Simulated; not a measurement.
# Molecular dynamics of WH2Cl3OF (part 1 of 4)

WH2Cl3OF, computed with RKS BLYP-D4/def2-SVP.

It belongs to a series of runs on one base structure; here: dynamics from the highest image of the converged band. Figures and captions count atoms from 1; the log counts them from 0 in places.

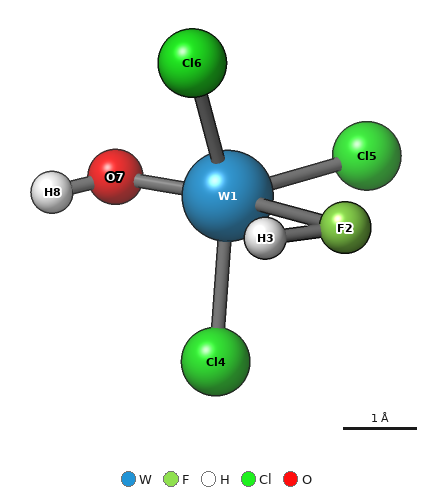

**Figure 1.** The starting structure (ball-and-stick view, seen at a tilt; atoms are numbered from 1 in the order of the input). Sticks mark near contacts. Bond lengths as drawn: Cl–W 2.29 to 2.31 Å, F–H 1.13 Å, F–W 2.29 Å, H–O 0.99 Å and O–W 1.90 Å.

### Input
```yaml
crystal:
  periodic: [false, false, false]
  atoms:
    - { symbol: W, position_ang: [-0.114112, 0.096829, -0.247721] }
    - { symbol: F, position_ang: [0.345897, -0.089526, 1.985634] }
    - { symbol: H, position_ang: [1.121076, 0.008865, 1.168925] }
    - { symbol: Cl, position_ang: [0.495388, 2.314648, -0.001187] }
    - { symbol: Cl, position_ang: [-2.191969, -0.054043, 0.702479] }
    - { symbol: Cl, position_ang: [0.635205, -2.086514, -0.397151] }
    - { symbol: O, position_ang: [-0.172567, 0.264964, -2.136036] }
    - { symbol: H, position_ang: [0.678482, 0.337176, -2.632545] }
basis:
  gaussian: { orbitals: def2-SVP }
hamiltonian:
  xc: blyp
  dispersion: d4
md:
  timestep: 0.5
  n_steps: 200
  ensemble: nve
  temperature: 100.0
  initial_velocities: maxwell_boltzmann
  seed: 10964
```

Run as:
```bash
dft run input.yaml --threads 4 --pin off --max-ram 5120MiB --backend cpu --events-out ev --progress --plain --runs-dir out
```

### The program's output
```
Engine: dft, aarch64-unknown-linux-gnu
Functional definition: BLYP
  parameter beta = 0.0042
  parameter a = 0.04918
  parameter b = 0.132
  parameter c = 0.2533
  parameter d = 0.349
  exchange = b88_x(beta = beta)
  correlation = lyp_c(a = a, b = b, c = c, d = d)
1299 factors; their error is unknown
mean field evaluation 1: about -44168.8666 eV, gradient 6.8e1 eV
mean field evaluation 2: about -43915.6542 eV, gradient 2.9e2 eV
mean field evaluation 4: about -44169.6022 eV, gradient 5.7e1 eV
mean field evaluation 8: about -44177.2786 eV, gradient 1.1e0 eV
mean field evaluation 16: about -44177.1934 eV, gradient 4.4e-3 eV
mean field evaluation 32: about -44176.3447 eV, gradient 4.1e0 eV
mean field -44177.19336298 eV, -1623.4819117122 hartree, gradient 2.9e-5 eV, S^2 0.000000; 2 other end points of the search recorded, 0 dependent functions left out
the calculation of the forces begins
reference -44177.19378825 eV, -1623.4819273409 hartree; 42, 42 occupied and 82, 82 virtual orbitals, 1299 factors
md step     0: t =     0.00 fs  T =   100.0 K  F+E_penalty+E_count = -44177.81667277 eV  E_kin = 0.077556 eV  conserved = -44177.73911677 eV  (76 SCF iters)
these checks for a lower state are left out or cut short: starts, cluster_reference, orbital_swaps, neighbouring_geometries, increment
1299 factors; their error is unknown
mean field -44177.19155450 eV, -1623.4818452520 hartree, gradient 1.8e-5 eV, S^2 0.000000; 0 other end points of the search recorded, 0 dependent functions left out
the calculation of the forces begins
reference -44177.19197969 eV, -1623.4818608775 hartree; 42, 42 occupied and 82, 82 virtual orbitals, 1299 factors
md step     1: t =     0.50 fs  T =    98.1 K  F+E_penalty+E_count = -44177.81513774 eV  E_kin = 0.076049 eV  conserved = -44177.73908829 eV  (37 SCF iters, 9 dispersion substeps)
[... from here on the SCF iterations and repeated set-up lines of each step are left out, up to the last step ...]
md step     2: t =     1.00 fs  T =    92.9 K  F+E_penalty+E_count = -44177.81105264 eV  E_kin = 0.072055 eV  conserved = -44177.73899774 eV  (36 SCF iters, 9 dispersion substeps)
md step     3: t =     1.50 fs  T =    86.3 K  F+E_penalty+E_count = -44177.80583932 eV  E_kin = 0.066958 eV  conserved = -44177.73888139 eV  (37 SCF iters, 9 dispersion substeps)
md step     4: t =     2.00 fs  T =    80.6 K  F+E_penalty+E_count = -44177.80129096 eV  E_kin = 0.062495 eV  conserved = -44177.73879594 eV  (36 SCF iters, 9 dispersion substeps)
md step     5: t =     2.50 fs  T =    77.3 K  F+E_penalty+E_count = -44177.79872341 eV  E_kin = 0.059940 eV  conserved = -44177.73878343 eV  (35 SCF iters, 9 dispersion substeps)
md step     6: t =     3.00 fs  T =    76.7 K  F+E_penalty+E_count = -44177.79833861 eV  E_kin = 0.059494 eV  conserved = -44177.73884497 eV  (36 SCF iters, 9 dispersion substeps)
md step     7: t =     3.50 fs  T =    77.7 K  F+E_penalty+E_count = -44177.79920180 eV  E_kin = 0.060261 eV  conserved = -44177.73894080 eV  (37 SCF iters, 9 dispersion substeps)
md step     8: t =     4.00 fs  T =    78.4 K  F+E_penalty+E_count = -44177.79983840 eV  E_kin = 0.060821 eV  conserved = -44177.73901739 eV  (36 SCF iters, 9 dispersion substeps)
md step     9: t =     4.50 fs  T =    77.4 K  F+E_penalty+E_count = -44177.79904952 eV  E_kin = 0.060011 eV  conserved = -44177.73903893 eV  (37 SCF iters, 9 dispersion substeps)
md step    10: t =     5.00 fs  T =    74.1 K  F+E_penalty+E_count = -44177.79647167 eV  E_kin = 0.057470 eV  conserved = -44177.73900179 eV  (36 SCF iters, 9 dispersion substeps)
md step    11: t =     5.50 fs  T =    69.3 K  F+E_penalty+E_count = -44177.79265286 eV  E_kin = 0.053725 eV  conserved = -44177.73892776 eV  (37 SCF iters, 9 dispersion substeps)
md step    12: t =     6.00 fs  T =    64.3 K  F+E_penalty+E_count = -44177.78872670 eV  E_kin = 0.049877 eV  conserved = -44177.73884952 eV  (38 SCF iters, 9 dispersion substeps)
md step    13: t =     6.50 fs  T =    60.7 K  F+E_penalty+E_count = -44177.78590977 eV  E_kin = 0.047114 eV  conserved = -44177.73879604 eV  (37 SCF iters, 9 dispersion substeps)
md step    14: t =     7.00 fs  T =    59.6 K  F+E_penalty+E_count = -44177.78503856 eV  E_kin = 0.046253 eV  conserved = -44177.73878581 eV  (37 SCF iters, 9 dispersion substeps)
md step    15: t =     7.50 fs  T =    61.2 K  F+E_penalty+E_count = -44177.78626968 eV  E_kin = 0.047446 eV  conserved = -44177.73882396 eV  (37 SCF iters, 9 dispersion substeps)
md step    16: t =     8.00 fs  T =    64.6 K  F+E_penalty+E_count = -44177.78899688 eV  E_kin = 0.050095 eV  conserved = -44177.73890152 eV  (38 SCF iters, 9 dispersion substeps)
md step    17: t =     8.50 fs  T =    68.3 K  F+E_penalty+E_count = -44177.79199928 eV  E_kin = 0.053003 eV  conserved = -44177.73899608 eV  (37 SCF iters, 9 dispersion substeps)
md step    18: t =     9.00 fs  T =    70.6 K  F+E_penalty+E_count = -44177.79380729 eV  E_kin = 0.054733 eV  conserved = -44177.73907416 eV  (38 SCF iters, 9 dispersion substeps)
md step    19: t =     9.50 fs  T =    69.8 K  F+E_penalty+E_count = -44177.79322987 eV  E_kin = 0.054128 eV  conserved = -44177.73910224 eV  (38 SCF iters, 9 dispersion substeps)
md step    20: t =    10.00 fs  T =    65.5 K  F+E_penalty+E_count = -44177.78988466 eV  E_kin = 0.050826 eV  conserved = -44177.73905830 eV  (37 SCF iters, 9 dispersion substeps)
md step    21: t =    10.50 fs  T =    58.7 K  F+E_penalty+E_count = -44177.78450125 eV  E_kin = 0.045548 eV  conserved = -44177.73895310 eV  (38 SCF iters, 9 dispersion substeps)
md step    22: t =    11.00 fs  T =    51.5 K  F+E_penalty+E_count = -44177.77873811 eV  E_kin = 0.039906 eV  conserved = -44177.73883250 eV  (38 SCF iters, 9 dispersion substeps)
md step    23: t =    11.50 fs  T =    46.1 K  F+E_penalty+E_count = -44177.77447430 eV  E_kin = 0.035718 eV  conserved = -44177.73875591 eV  (38 SCF iters, 9 dispersion substeps)
md step    24: t =    12.00 fs  T =    44.0 K  F+E_penalty+E_count = -44177.77289058 eV  E_kin = 0.034127 eV  conserved = -44177.73876316 eV  (37 SCF iters, 9 dispersion substeps)
md step    25: t =    12.50 fs  T =    45.2 K  F+E_penalty+E_count = -44177.77387750 eV  E_kin = 0.035032 eV  conserved = -44177.73884518 eV  (38 SCF iters, 9 dispersion substeps)
md step    26: t =    13.00 fs  T =    48.0 K  F+E_penalty+E_count = -44177.77617172 eV  E_kin = 0.037220 eV  conserved = -44177.73895149 eV  (37 SCF iters, 9 dispersion substeps)
md step    27: t =    13.50 fs  T =    50.4 K  F+E_penalty+E_count = -44177.77811582 eV  E_kin = 0.039091 eV  conserved = -44177.73902464 eV  (38 SCF iters, 9 dispersion substeps)
md step    28: t =    14.00 fs  T =    50.9 K  F+E_penalty+E_count = -44177.77853782 eV  E_kin = 0.039505 eV  conserved = -44177.73903288 eV  (38 SCF iters, 9 dispersion substeps)
md step    29: t =    14.50 fs  T =    49.4 K  F+E_penalty+E_count = -44177.77725727 eV  E_kin = 0.038277 eV  conserved = -44177.73898013 eV  (38 SCF iters, 9 dispersion substeps)
md step    30: t =    15.00 fs  T =    46.6 K  F+E_penalty+E_count = -44177.77504871 eV  E_kin = 0.036155 eV  conserved = -44177.73889414 eV  (37 SCF iters, 9 dispersion substeps)
md step    31: t =    15.50 fs  T =    44.4 K  F+E_penalty+E_count = -44177.77321549 eV  E_kin = 0.034403 eV  conserved = -44177.73881237 eV  (38 SCF iters, 9 dispersion substeps)
md step    32: t =    16.00 fs  T =    44.2 K  F+E_penalty+E_count = -44177.77302667 eV  E_kin = 0.034263 eV  conserved = -44177.73876370 eV  (38 SCF iters, 9 dispersion substeps)
md step    33: t =    16.50 fs  T =    47.0 K  F+E_penalty+E_count = -44177.77524760 eV  E_kin = 0.036483 eV  conserved = -44177.73876425 eV  (38 SCF iters, 9 dispersion substeps)
md step    34: t =    17.00 fs  T =    52.9 K  F+E_penalty+E_count = -44177.77987121 eV  E_kin = 0.041056 eV  conserved = -44177.73881563 eV  (38 SCF iters, 9 dispersion substeps)
md step    35: t =    17.50 fs  T =    60.8 K  F+E_penalty+E_count = -44177.78609290 eV  E_kin = 0.047189 eV  conserved = -44177.73890412 eV  (38 SCF iters, 9 dispersion substeps)
md step    36: t =    18.00 fs  T =    69.0 K  F+E_penalty+E_count = -44177.79253523 eV  E_kin = 0.053533 eV  conserved = -44177.73900230 eV  (38 SCF iters, 9 dispersion substeps)
md step    37: t =    18.50 fs  T =    75.6 K  F+E_penalty+E_count = -44177.79769129 eV  E_kin = 0.058618 eV  conserved = -44177.73907353 eV  (38 SCF iters, 9 dispersion substeps)
md step    38: t =    19.00 fs  T =    79.2 K  F+E_penalty+E_count = -44177.80049711 eV  E_kin = 0.061412 eV  conserved = -44177.73908483 eV  (38 SCF iters, 9 dispersion substeps)
md step    39: t =    19.50 fs  T =    79.7 K  F+E_penalty+E_count = -44177.80083797 eV  E_kin = 0.061815 eV  conserved = -44177.73902289 eV  (66 SCF iters, 9 dispersion substeps)
md step    40: t =    20.00 fs  T =    78.4 K  F+E_penalty+E_count = -44177.79972781 eV  E_kin = 0.060818 eV  conserved = -44177.73890956 eV  (38 SCF iters, 9 dispersion substeps)
md step    41: t =    20.50 fs  T =    77.6 K  F+E_penalty+E_count = -44177.79895349 eV  E_kin = 0.060155 eV  conserved = -44177.73879814 eV  (38 SCF iters, 9 dispersion substeps)
md step    42: t =    21.00 fs  T =    79.3 K  F+E_penalty+E_count = -44177.80025282 eV  E_kin = 0.061507 eV  conserved = -44177.73874615 eV  (37 SCF iters, 9 dispersion substeps)
md step    43: t =    21.50 fs  T =    84.7 K  F+E_penalty+E_count = -44177.80444658 eV  E_kin = 0.065669 eV  conserved = -44177.73877760 eV  (38 SCF iters, 9 dispersion substeps)
md step    44: t =    22.00 fs  T =    93.1 K  F+E_penalty+E_count = -44177.81107467 eV  E_kin = 0.072208 eV  conserved = -44177.73886716 eV  (37 SCF iters, 9 dispersion substeps)
md step    45: t =    22.50 fs  T =   102.9 K  F+E_penalty+E_count = -44177.81877776 eV  E_kin = 0.079820 eV  conserved = -44177.73895790 eV  (38 SCF iters, 9 dispersion substeps)
md step    46: t =    23.00 fs  T =   112.4 K  F+E_penalty+E_count = -44177.82615614 eV  E_kin = 0.087158 eV  conserved = -44177.73899858 eV  (38 SCF iters, 9 dispersion substeps)
md step    47: t =    23.50 fs  T =   120.7 K  F+E_penalty+E_count = -44177.83255591 eV  E_kin = 0.093585 eV  conserved = -44177.73897126 eV  (38 SCF iters, 9 dispersion substeps)
md step    48: t =    24.00 fs  T =   128.3 K  F+E_penalty+E_count = -44177.83837494 eV  E_kin = 0.099484 eV  conserved = -44177.73889077 eV  (38 SCF iters, 9 dispersion substeps)
md step    49: t =    24.50 fs  T =   136.8 K  F+E_penalty+E_count = -44177.84484969 eV  E_kin = 0.106059 eV  conserved = -44177.73879111 eV  (38 SCF iters, 9 dispersion substeps)
md step    50: t =    25.00 fs  T =   148.1 K  F+E_penalty+E_count = -44177.85353136 eV  E_kin = 0.114822 eV  conserved = -44177.73870914 eV  (37 SCF iters, 9 dispersion substeps)
md step    51: t =    25.50 fs  T =   163.8 K  F+E_penalty+E_count = -44177.86571290 eV  E_kin = 0.127042 eV  conserved = -44177.73867113 eV  (37 SCF iters, 9 dispersion substeps)
md step    52: t =    26.00 fs  T =   184.8 K  F+E_penalty+E_count = -44177.88200111 eV  E_kin = 0.143312 eV  conserved = -44177.73868936 eV  (37 SCF iters, 9 dispersion substeps)
md step    53: t =    26.50 fs  T =   210.6 K  F+E_penalty+E_count = -44177.90212069 eV  E_kin = 0.163361 eV  conserved = -44177.73875947 eV  (37 SCF iters, 9 dispersion substeps)
md step    54: t =    27.00 fs  T =   240.0 K  F+E_penalty+E_count = -44177.92498681 eV  E_kin = 0.186126 eV  conserved = -44177.73886080 eV  (37 SCF iters, 11 dispersion substeps)
md step    55: t =    27.50 fs  T =   270.9 K  F+E_penalty+E_count = -44177.94904148 eV  E_kin = 0.210082 eV  conserved = -44177.73895943 eV  (37 SCF iters, 11 dispersion substeps)
md step    56: t =    28.00 fs  T =   301.4 K  F+E_penalty+E_count = -44177.97279939 eV  E_kin = 0.233784 eV  conserved = -44177.73901576 eV  (37 SCF iters, 11 dispersion substeps)
md step    57: t =    28.50 fs  T =   330.7 K  F+E_penalty+E_count = -44177.99546285 eV  E_kin = 0.256462 eV  conserved = -44177.73900093 eV  (37 SCF iters, 11 dispersion substeps)
md step    58: t =    29.00 fs  T =   359.0 K  F+E_penalty+E_count = -44178.01735309 eV  E_kin = 0.278437 eV  conserved = -44177.73891567 eV  (36 SCF iters, 11 dispersion substeps)
md step    59: t =    29.50 fs  T =   388.2 K  F+E_penalty+E_count = -44178.03987370 eV  E_kin = 0.301074 eV  conserved = -44177.73879989 eV  (36 SCF iters, 11 dispersion substeps)
md step    60: t =    30.00 fs  T =   420.6 K  F+E_penalty+E_count = -44178.06488085 eV  E_kin = 0.326163 eV  conserved = -44177.73871811 eV  (36 SCF iters, 11 dispersion substeps)
md step    61: t =    30.50 fs  T =   457.7 K  F+E_penalty+E_count = -44178.09369634 eV  E_kin = 0.354974 eV  conserved = -44177.73872196 eV  (37 SCF iters, 11 dispersion substeps)
md step    62: t =    31.00 fs  T =   499.7 K  F+E_penalty+E_count = -44178.12632984 eV  E_kin = 0.387515 eV  conserved = -44177.73881534 eV  (37 SCF iters, 13 dispersion substeps)
md step    63: t =    31.50 fs  T =   544.7 K  F+E_penalty+E_count = -44178.16142419 eV  E_kin = 0.422473 eV  conserved = -44177.73895142 eV  (37 SCF iters, 13 dispersion substeps)
md step    64: t =    32.00 fs  T =   590.4 K  F+E_penalty+E_count = -44178.19695534 eV  E_kin = 0.457889 eV  conserved = -44177.73906664 eV  (36 SCF iters, 13 dispersion substeps)
md step    65: t =    32.50 fs  T =   634.5 K  F+E_penalty+E_count = -44178.23120073 eV  E_kin = 0.492082 eV  conserved = -44177.73911881 eV  (36 SCF iters, 13 dispersion substeps)
md step    66: t =    33.00 fs  T =   676.0 K  F+E_penalty+E_count = -44178.26339978 eV  E_kin = 0.524296 eV  conserved = -44177.73910395 eV  (36 SCF iters, 15 dispersion substeps)
md step    67: t =    33.50 fs  T =   715.3 K  F+E_penalty+E_count = -44178.29383799 eV  E_kin = 0.554790 eV  conserved = -44177.73904809 eV  (36 SCF iters, 15 dispersion substeps)
md step    68: t =    34.00 fs  T =   753.6 K  F+E_penalty+E_count = -44178.32345744 eV  E_kin = 0.584469 eV  conserved = -44177.73898844 eV  (36 SCF iters, 15 dispersion substeps)
md step    69: t =    34.50 fs  T =   792.1 K  F+E_penalty+E_count = -44178.35327190 eV  E_kin = 0.614314 eV  conserved = -44177.73895810 eV  (36 SCF iters, 15 dispersion substeps)
md step    70: t =    35.00 fs  T =   831.5 K  F+E_penalty+E_count = -44178.38384027 eV  E_kin = 0.644865 eV  conserved = -44177.73897568 eV  (36 SCF iters, 15 dispersion substeps)
md step    71: t =    35.50 fs  T =   871.5 K  F+E_penalty+E_count = -44178.41495764 eV  E_kin = 0.675915 eV  conserved = -44177.73904265 eV  (36 SCF iters, 15 dispersion substeps)
md step    72: t =    36.00 fs  T =   910.9 K  F+E_penalty+E_count = -44178.44562172 eV  E_kin = 0.706478 eV  conserved = -44177.73914414 eV  (36 SCF iters, 15 dispersion substeps)
md step    73: t =    36.50 fs  T =   947.7 K  F+E_penalty+E_count = -44178.47427755 eV  E_kin = 0.735028 eV  conserved = -44177.73924987 eV  (37 SCF iters, 15 dispersion substeps)
md step    74: t =    37.00 fs  T =   979.9 K  F+E_penalty+E_count = -44178.49930557 eV  E_kin = 0.759986 eV  conserved = -44177.73931969 eV  (36 SCF iters, 15 dispersion substeps)
md step    75: t =    37.50 fs  T =  1006.1 K  F+E_penalty+E_count = -44178.51964359 eV  E_kin = 0.780324 eV  conserved = -44177.73931955 eV  (39 SCF iters, 17 dispersion substeps)
md step    76: t =    38.00 fs  T =  1026.4 K  F+E_penalty+E_count = -44178.53531230 eV  E_kin = 0.796073 eV  conserved = -44177.73923953 eV  (34 SCF iters, 17 dispersion substeps)
md step    77: t =    38.50 fs  T =  1042.4 K  F+E_penalty+E_count = -44178.54755238 eV  E_kin = 0.808444 eV  conserved = -44177.73910847 eV  (36 SCF iters, 17 dispersion substeps)
md step    78: t =    39.00 fs  T =  1056.5 K  F+E_penalty+E_count = -44178.55836565 eV  E_kin = 0.819377 eV  conserved = -44177.73898895 eV  (36 SCF iters, 17 dispersion substeps)
md step    79: t =    39.50 fs  T =  1071.0 K  F+E_penalty+E_count = -44178.56956851 eV  E_kin = 0.830626 eV  conserved = -44177.73894292 eV  (36 SCF iters, 17 dispersion substeps)
md step    80: t =    40.00 fs  T =  1086.8 K  F+E_penalty+E_count = -44178.58186712 eV  E_kin = 0.842876 eV  conserved = -44177.73899124 eV  (36 SCF iters, 17 dispersion substeps)
md step    81: t =    40.50 fs  T =  1103.0 K  F+E_penalty+E_count = -44178.59455661 eV  E_kin = 0.855459 eV  conserved = -44177.73909753 eV  (37 SCF iters, 17 dispersion substeps)
md step    82: t =    41.00 fs  T =  1117.7 K  F+E_penalty+E_count = -44178.60606111 eV  E_kin = 0.866866 eV  conserved = -44177.73919560 eV  (37 SCF iters, 17 dispersion substeps)
md step    83: t =    41.50 fs  T =  1129.1 K  F+E_penalty+E_count = -44178.61493323 eV  E_kin = 0.875701 eV  conserved = -44177.73923195 eV  (36 SCF iters, 17 dispersion substeps)
md step    84: t =    42.00 fs  T =  1136.6 K  F+E_penalty+E_count = -44178.62067924 eV  E_kin = 0.881488 eV  conserved = -44177.73919112 eV  (36 SCF iters, 17 dispersion substeps)
md step    85: t =    42.50 fs  T =  1141.0 K  F+E_penalty+E_count = -44178.62400526 eV  E_kin = 0.884910 eV  conserved = -44177.73909546 eV  (37 SCF iters, 17 dispersion substeps)
md step    86: t =    43.00 fs  T =  1144.3 K  F+E_penalty+E_count = -44178.62648576 eV  E_kin = 0.887500 eV  conserved = -44177.73898533 eV  (36 SCF iters, 17 dispersion substeps)
md step    87: t =    43.50 fs  T =  1148.9 K  F+E_penalty+E_count = -44178.62992894 eV  E_kin = 0.891027 eV  conserved = -44177.73890167 eV  (36 SCF iters, 17 dispersion substeps)
md step    88: t =    44.00 fs  T =  1156.4 K  F+E_penalty+E_count = -44178.63573067 eV  E_kin = 0.896859 eV  conserved = -44177.73887186 eV  (36 SCF iters, 17 dispersion substeps)
md step    89: t =    44.50 fs  T =  1167.6 K  F+E_penalty+E_count = -44178.64442414 eV  E_kin = 0.905518 eV  conserved = -44177.73890604 eV  (37 SCF iters, 17 dispersion substeps)
md step    90: t =    45.00 fs  T =  1181.8 K  F+E_penalty+E_count = -44178.65551483 eV  E_kin = 0.916520 eV  conserved = -44177.73899480 eV  (37 SCF iters, 17 dispersion substeps)
md step    91: t =    45.50 fs  T =  1197.2 K  F+E_penalty+E_count = -44178.66763294 eV  E_kin = 0.928523 eV  conserved = -44177.73911043 eV  (36 SCF iters, 17 dispersion substeps)
md step    92: t =    46.00 fs  T =  1211.7 K  F+E_penalty+E_count = -44178.67898071 eV  E_kin = 0.939769 eV  conserved = -44177.73921136 eV  (36 SCF iters, 17 dispersion substeps)
md step    93: t =    46.50 fs  T =  1223.3 K  F+E_penalty+E_count = -44178.68798384 eV  E_kin = 0.948727 eV  conserved = -44177.73925663 eV  (37 SCF iters, 17 dispersion substeps)
md step    94: t =    47.00 fs  T =  1231.0 K  F+E_penalty+E_count = -44178.69392848 eV  E_kin = 0.954703 eV  conserved = -44177.73922589 eV  (37 SCF iters, 17 dispersion substeps)
md step    95: t =    47.50 fs  T =  1235.4 K  F+E_penalty+E_count = -44178.69726504 eV  E_kin = 0.958126 eV  conserved = -44177.73913906 eV  (36 SCF iters, 17 dispersion substeps)
md step    96: t =    48.00 fs  T =  1238.1 K  F+E_penalty+E_count = -44178.69929904 eV  E_kin = 0.960244 eV  conserved = -44177.73905518 eV  (36 SCF iters, 17 dispersion substeps)
md step    97: t =    48.50 fs  T =  1240.7 K  F+E_penalty+E_count = -44178.70130387 eV  E_kin = 0.962262 eV  conserved = -44177.73904235 eV  (36 SCF iters, 17 dispersion substeps)
md step    98: t =    49.00 fs  T =  1243.5 K  F+E_penalty+E_count = -44178.70353090 eV  E_kin = 0.964402 eV  conserved = -44177.73912845 eV  (36 SCF iters, 17 dispersion substeps)
md step    99: t =    49.50 fs  T =  1244.9 K  F+E_penalty+E_count = -44178.70480397 eV  E_kin = 0.965524 eV  conserved = -44177.73928025 eV  (36 SCF iters, 17 dispersion substeps)
```

The BLYP-D4/def2-SVP dynamics run behind this (8 atoms in its input) took 5.2 min (wall time) on 4 threads of Arm Neoverse V2, with a peak memory of 0.19 GiB. The host was shared, so the time is rough. The program was a development build.
